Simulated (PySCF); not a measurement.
# C₃H₉FN₂Si: what the fields show

Input file:

```
{"job": {"kind": "nmr", "xc": "PBE0", "basis": "pcSseg-1", "every": 1, "pop": false}, "charge": 0, "multiplicity": 1}
N      2.121660    -0.053996    -1.116268
Si     1.158130    -0.152250     0.309113
N     -0.049605    -1.373190     0.377156
C     -1.405742    -0.901602     0.132114
C     -1.352852     0.514578    -0.441961
C     -0.166039     1.223110     0.195400
F      0.221717     2.306129    -0.586140
H      2.958501    -0.608119    -1.191798
H      2.268633     0.855965    -1.524824
H      1.892408    -0.170880     1.576471
H      0.105002    -2.326313     0.099561
H     -1.948559    -0.891970     1.087449
H     -1.937425    -1.571595    -0.548136
H     -1.164156     0.465054    -1.516162
H     -2.294064     1.042070    -0.280647
H     -0.429583     1.648710     1.166738
```

Run with:

```sh
OMP_NUM_THREADS=1 python ens_run.py task.json out
```

Geometry: GFN2-xTB, coordinate held.

These are results of PySCF, PBE0/pcSseg-1, SCF density, gas phase, non-relativistic, not measurements.

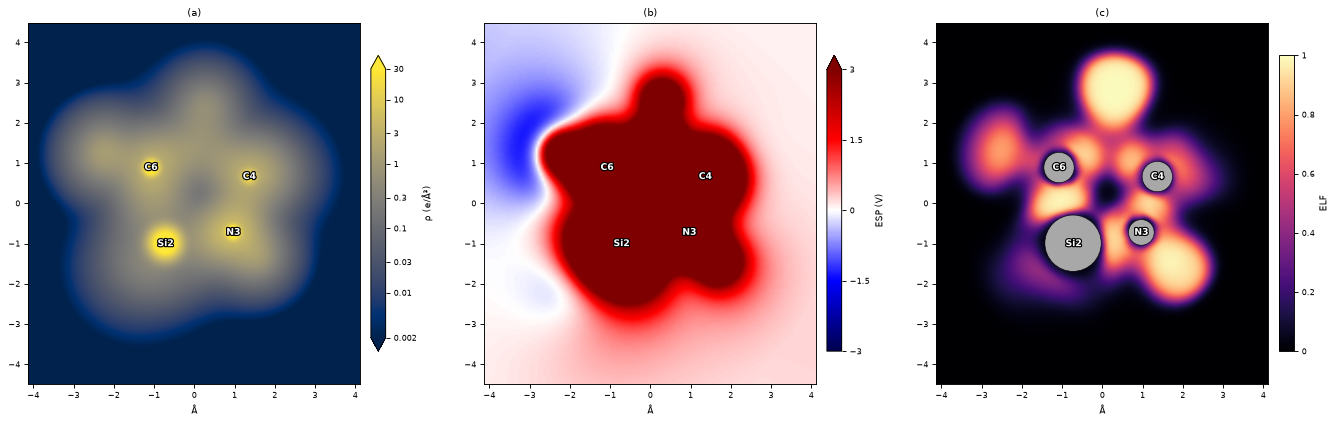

Figure 1. (a) electron density; (b) electrostatic potential; (c) electron localisation function on the plane of atoms N3, Si2 and C6. Grey discs cover the atomic cores in the ELF map.

Question: What do the fields say about this system?

Answer: The section cuts through Si, N and C sites. C–N (1.46 Å): ρ is about 1.9 e/Å³ halfway; the ELF peaks at about 0.90 between the atoms; a shared electron pair. Si–N (1.72 Å): ρ at the midpoint is about 1.1 e/Å³; the ELF peaks at about 0.90 between the atoms (a shared but strongly polarised pair). C–Si (1.91 Å): ρ is about 0.95 e/Å³ halfway; the ELF peaks at about 1 between the atoms; a covalent bond. The ELF also peaks beside F7, away from the bonds: lone-pair regions. In this plane, outside the dense part of the molecule, the potential is most negative (−1.3 V) near F7, which lies off the plane.

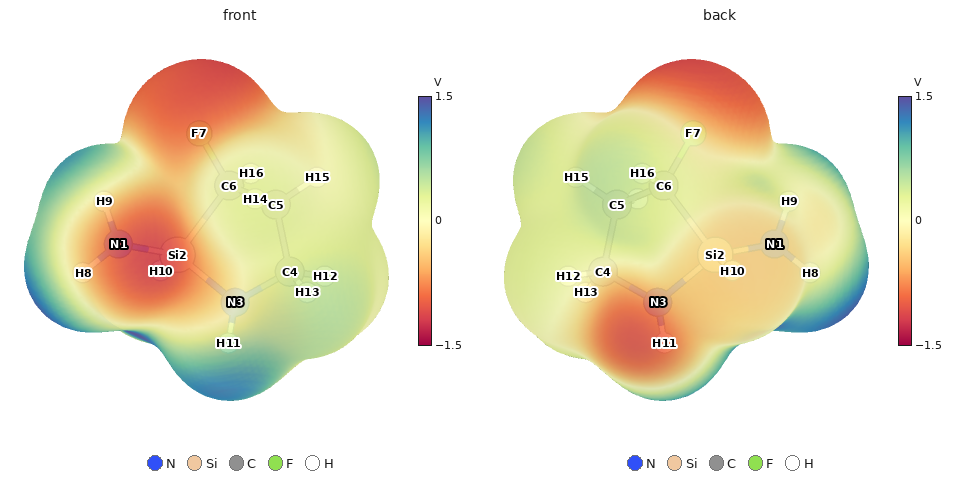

Figure 2. The molecular electrostatic potential painted on the density surface at 0.001 e/bohr³, seen from the front and from behind; the colour scale runs from red (negative) to blue (positive).

Question: Which sites attract a positive test charge, and which a negative one?

Answer: A positive charge is drawn to the negative regions and a negative charge to the positive ones. The most negative region (about −1.2 V, or −28 kcal/mol for a unit charge) lies over N1, the most positive (about +1.4 V, or +32 kcal/mol for a unit charge) over Si2 and H8. N1 is a likely acceptor of a hydrogen bond.

Question: How polar is the molecule by this calculation?

Answer: Its dipole moment is 1.69 D.

Time and hardware: the PBE0/pcSseg-1 NMR shielding run behind this (16 atoms in its input) took 15 s of wall time on one thread of AMD EPYC 9R45, with a peak memory of 0.77 GiB. The host was shared with other jobs.
